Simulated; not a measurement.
For C⁺ in [He] 2s2 2p1, the spin moment of the 2p shell is fixed at a series of values. All numbers are computed, not measured: scalar-relativistic Kohn-Sham, PBE, spin-polarised, spherical densities, finite nucleus (the in-house radial solver). Wanted, and plotted below: the energy and the exchange splitting.

The energy falls with the moment, to −0.427 eV at M = 1 μB, the largest moment run; with one electron or hole in the shell the exact energy would hardly depend on M, so most of the fall is the functional's fractional-spin error. A fit E = −I M²/4 gives an exchange integral I of about 1.7 eV, and the exchange splitting grows nearly in proportion to M, to 1.72 eV (1.7 eV per μB).

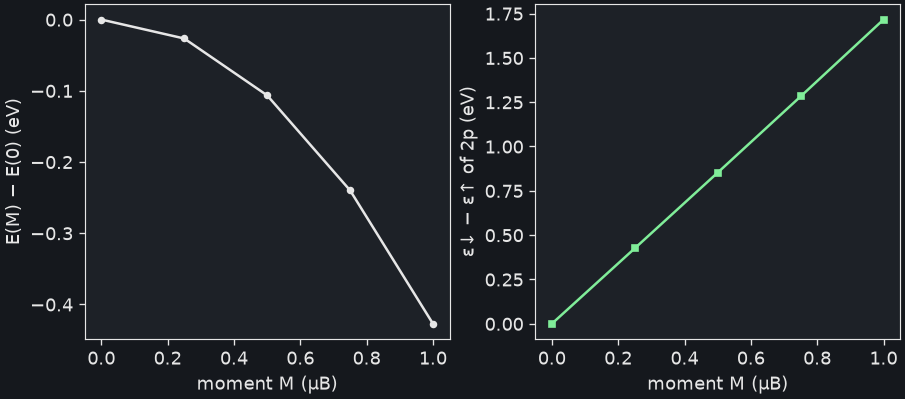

Cost: 5 timed runs behind this took 0.1 to 0.12 s of wall time each (median 0.11 s), on one thread (processor not recorded).
